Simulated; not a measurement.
# Ir(111) / 4 layers Pd(111) / Ir(111): conductance against the functional, part 2 of 2

A convergence study of Ir(111) / 4 layers Pd(111) / Ir(111) over the functional.

unnamed code; plane-wave DFT, LDA, PAW files; ballistic transport by layer matching (Landauer), zero bias (the session's first sound run).

So far, junction conductance per cell (G₀): step 2 (rung 1, LDA) 0.614; step 3 (PBEsol) 0.611; step 4 (PBE) 0.603. Also lead conductance per cell (G₀): step 2 1.48; step 3 1.48; step 4 1.47.

## 5. Rung 4

This rung of a ladder sets the functional to rpbe, with a cutoff of 420 eV.

This step: plane-wave DFT, RPBE, PAW files; ballistic transport by layer matching (Landauer), zero bias.

The input, input.yaml:

```yaml
crystal:
  lattice:
    - [2.7148657757, 0.0, 0.0]
    - [-1.3574328878, 2.3511427296, 0.0]
    - [0.0, 0.0, 26.9539287047]
  atoms:
    - { symbol: Ir, position: [0.0, 0.0, 0.0411197686] }
    - { symbol: Ir, position: [0.3333333333, 0.6666666667, 0.1233593059] }
    - { symbol: Ir, position: [0.6666666667, 0.3333333333, 0.2055988431] }
    - { symbol: Ir, position: [0.0, 0.0, 0.2878383803] }
    - { symbol: Pd, position: [0.3333333333, 0.6666666667, 0.3717186117] }
    - { symbol: Pd, position: [0.6666666667, 0.3333333333, 0.4572395372] }
    - { symbol: Pd, position: [0.0, 0.0, 0.5427604628] }
    - { symbol: Pd, position: [0.3333333333, 0.6666666667, 0.6282813883] }
    - { symbol: Ir, position: [0.6666666667, 0.3333333333, 0.7121616197] }
    - { symbol: Ir, position: [0.0, 0.0, 0.7944011569] }
    - { symbol: Ir, position: [0.3333333333, 0.6666666667, 0.8766406941] }
    - { symbol: Ir, position: [0.6666666667, 0.3333333333, 0.9588802314] }
kpoints:
  mp_grid: { grid: [13, 13, 1] }
hamiltonian:
  xc: rpbe
scf:
  occupations: { method: fermi_dirac, width: 0.1 }
output:
  transmission:
    leads: [[0, 1]]
    kmesh: [20, 20]
    e_range: [-0.27, 0.27]
    de: 0.036
```

On the command line:

```bash
> dft run input.yaml --threads 4 --pin off --max-ram 8192MiB --backend cpu --events-out ev --progress --plain --runs-dir out
```

Numbers of over 12 decimals in the logs are rounded to 6 here.

The program printed:

```text
[...]
Crystal: 12 atoms, lattice volume = 172.048 Å³
Basis set: ecut = 420 eV, 3397 PW (Γ)
Bands: 125, of which v1, the nominal top of the filled ones, is band 104 counted from 1 (103 counted from 0)
Symmetry: 12 space group operations
[...]
k-points: 21 of 169
[...]
--- Transmission ---
  basis      : 55 plane waves across, 48 finite elements along
  points     : 44, standing for a mesh of 20 x 20
[...]
filled         : 14.4 meV over the level at which it is neutral
    channels       : 1.445000e0 a spin
[...]
slowest decay  : 0.0905 /Å at (0.4000, 0.2000)
  junction   : crystal 0 to crystal 0, 0.70 to 25.44 Å
    transmission   : 5.767701e-1 a spin
[...]
resistance     : 8.1470e-4 Ω µm² beyond half of each lead's own
[key lines of the parts left out:]
SCF converged after 9 iterations
Free energy (F): -123512.068254 eV
Fermi energy:    23.888543 eV
```

Elapsed: 25 s, on 4 threads of Arm Neoverse V2, shared host; peak memory 0.86 GiB.

Numbers from this step:

| Quantity | Value |
| --- | --- |
| free energy | -123512.0683 eV |
| energy at zero smearing | -123511.8349 eV |
| Fermi energy | 23.89 eV |
| step of the lead's potential | 11.9 meV |
| estimated errors of the lead's conductance | 0, 5.7, 0.1 % (band edges, k-mesh, distance from neutral) |
| lead conductance per cell | 1.471 G₀ |
| conductance of the junction | 7.27e14 S/m² |
| junction conductance per cell | 0.5993 G₀ |
| estimated errors of the junction's conductance | 0.4, 0, 10.7, 12.7, 1.6 % (energy step, band edges, k-mesh, leads' steps, distance from neutral) |
| area resistance that the stack adds (contact term taken off, spin by spin) | 0.8147 fΩ m² |

Per spin. The transmission, zone mean by energy, zero at the Fermi level:

```
energy (eV)  transmission, zone mean
     -0.270                    0.792
     -0.234                    0.821
     -0.198                    0.832
     -0.162                    0.860
     -0.126                    0.790
     -0.090                    0.711
     -0.054                    0.619
     -0.018                    0.598
      0.018                    0.577
      0.054                    0.588
      0.090                    0.561
      0.126                    0.501
      0.162                    0.443
      0.198                    0.451
      0.234                    0.456
      0.270                    0.461
```

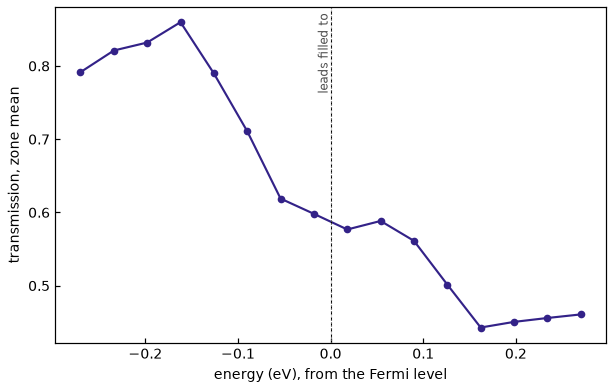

Transmission, zone mean against energy.

The conductance of the junction is 7.3e14 S/m², 0.68 % under the 7.3e14 S/m² of the last finished run, within the error estimates, leads' steps apart, of 11 and 11 %. The estimate from the leads' steps, 13 %, is larger still.

## 6. Rung 5, cutoff 500 eV

This rung of a ladder sets the functional to r2scan, with a cutoff of 500 eV.

This step: plane-wave DFT, r2SCAN, PAW files; ballistic transport by layer matching (Landauer), zero bias.

input.yaml: that of step 5 with these lines changed.

```diff
@@ -21,3 +21,3 @@
 hamiltonian:
-  xc: rpbe
+  xc: r2scan
 scf:
```

The program printed:

```text
[...]
Crystal: 12 atoms, lattice volume = 172.048 Å³
Basis set: ecut = 500 eV, 4263 PW (Γ), exchange–correlation on 80×80×800 points (64 copies of the dense FFT grid, shifted against one another)
Bands: 125, of which v1, the nominal top of the filled ones, is band 104 counted from 1 (103 counted from 0)
Symmetry: 12 space group operations
[...]
k-points: 21 of 169
[...]
--- Transmission ---
  basis      : 61 plane waves across, 45 finite elements along
  points     : 44, standing for a mesh of 20 x 20
[...]
filled         : 19.9 meV over the level at which it is neutral
    channels       : 1.415000e0 a spin
[...]
slowest decay  : 0.0491 /Å at (0.4000, 0.1500)
  junction   : crystal 0 to crystal 0, 0.70 to 25.44 Å
    transmission   : 5.433683e-1 a spin
[...]
resistance     : 8.4987e-4 Ω µm² beyond half of each lead's own
[key lines of the parts left out:]
SCF converged after 15 iterations
Free energy (F): -123532.770367 eV
Fermi energy:    23.567123 eV
```

The job ended after 38 s (4 threads; peak memory 1.3 GiB; 2.3 min of CPU time).

Numbers from this step:

* free energy: -123532.7704 eV
* energy at zero smearing: -123532.5505 eV
* Fermi energy: 23.57 eV
* step of the lead's potential: 12.8 meV
* ballistic conductance of the lead: 1.75e15 S/m²
* estimated errors of the lead's conductance: 0, 5.8, 0.1 % (band edges, k-mesh, distance from neutral)
* lead conductance per cell: 1.440 G₀
* conductance of the junction: 7.03e14 S/m²
* junction conductance per cell: 0.5794 G₀
* estimated errors of the junction's conductance: 0.3, 0, 9.9, 12.4, 2.7 % (energy step, band edges, k-mesh, leads' steps, distance from neutral)
* area resistance that the stack adds (contact term taken off, spin by spin): 0.8499 fΩ m²

The conductance of the junction is 7.0e14 S/m², 3.3 % under the 7.3e14 S/m² of the last finished run, within the error estimates, leads' steps apart, of 11 and 9.9 %. The estimate from the leads' steps, 12 %, is larger still.

## 7. The ladder

Times are for 4 threads of Arm Neoverse V2, shared host. The runs compared:

```
no.    rung  conductance of the junction (S/m²)  area resistance that the stack adds (contact term taken off, spin by spin) (fΩ m²)  time  memory (GiB)
  1     lda                             7.45e14                                                                              0.7867  25 s          0.85
  2  pbesol                             7.42e14                                                                              0.7899  26 s          0.86
  3     pbe                             7.32e14                                                                              0.8062  24 s          0.86
  4    rpbe                             7.27e14                                                                              0.8147  25 s          0.86
  5  r2scan                             7.03e14                                                                              0.8499  38 s           1.3
```

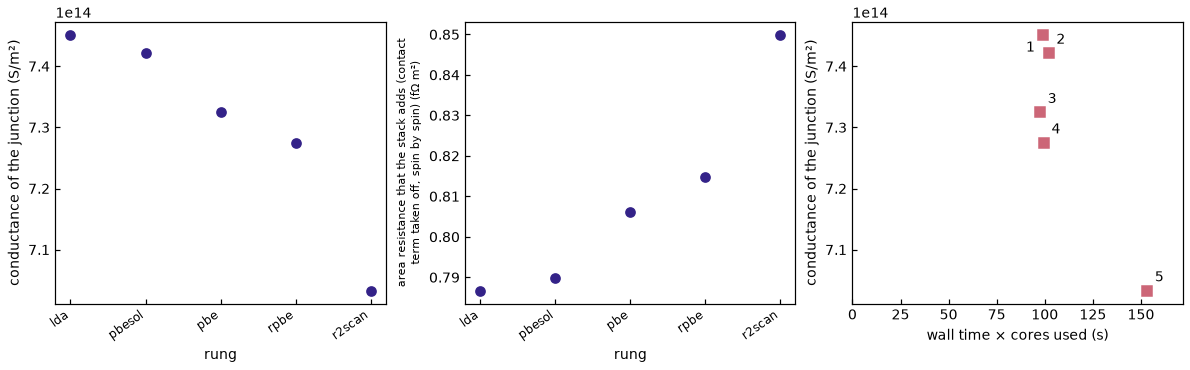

The series as plots; the last panel sets the first result against cost, with the runs numbered as in the table.

The runs together. Transmission, zone mean against energy, zero at the Fermi level:

```
energy (eV)    lda  pbesol    pbe   rpbe  r2scan
     -0.270  0.833   0.824  0.803  0.792   0.756
     -0.234  0.829   0.820  0.822  0.821   0.816
     -0.198  0.855   0.844  0.832  0.832   0.827
     -0.162  0.872   0.865  0.861  0.860   0.821
     -0.126  0.786   0.784  0.790  0.790   0.781
     -0.090  0.715   0.711  0.711  0.711   0.702
     -0.054  0.627   0.625  0.620  0.619   0.617
     -0.018  0.614   0.609  0.601  0.598   0.578
      0.018  0.596   0.594  0.582  0.577   0.543
      0.054  0.608   0.603  0.594  0.588   0.579
      0.090  0.579   0.578  0.567  0.561   0.548
      0.126  0.524   0.521  0.509  0.501   0.481
      0.162  0.457   0.454  0.447  0.443   0.431
      0.198  0.459   0.457  0.453  0.451   0.437
      0.234  0.464   0.462  0.458  0.456   0.442
      0.270  0.470   0.469  0.463  0.461   0.445
```

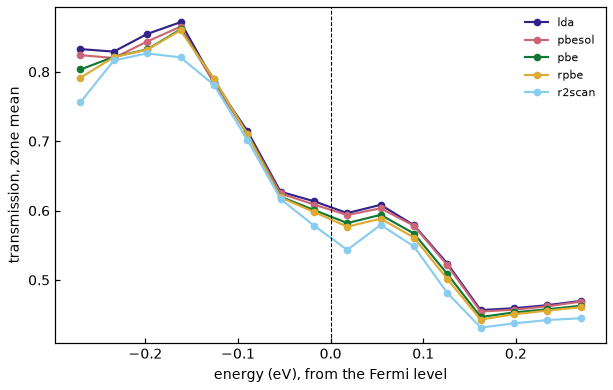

Transmission, zone mean, plotted against energy.

## 8. Summary of results

```yaml
conductance_functional_lda: 0.7451×10¹⁵ S/m²
conductance_functional_pbesol: 0.7422×10¹⁵ S/m²
conductance_functional_pbe: 0.7325×10¹⁵ S/m²
conductance_functional_rpbe: 0.7275×10¹⁵ S/m²
conductance_functional_r2scan: 0.7033×10¹⁵ S/m²
```

What this shows: Over the ladder the conductance spans 5.9 %. The choices span 5.9 % in the conductance and a factor of 1.6 in time; none of them is the reference. Spin-orbit coupling is left out, which matters for Ir. The program's error estimate for the conductance, leads' steps apart, is near 11 %. Pd(111) is compressed by 1.3 % in plane to fit Ir(111), at its own atomic volume.

[Logs are printed without paths, hosts, clocks, repeated set-up lines and the standing remarks that a program may print on its own settings, such as how far it seeks lower states.]

[Hosts, paths, dates, database ids (printed as entryN), source tags and the programs' standing remarks are cut or masked in the printed files.]
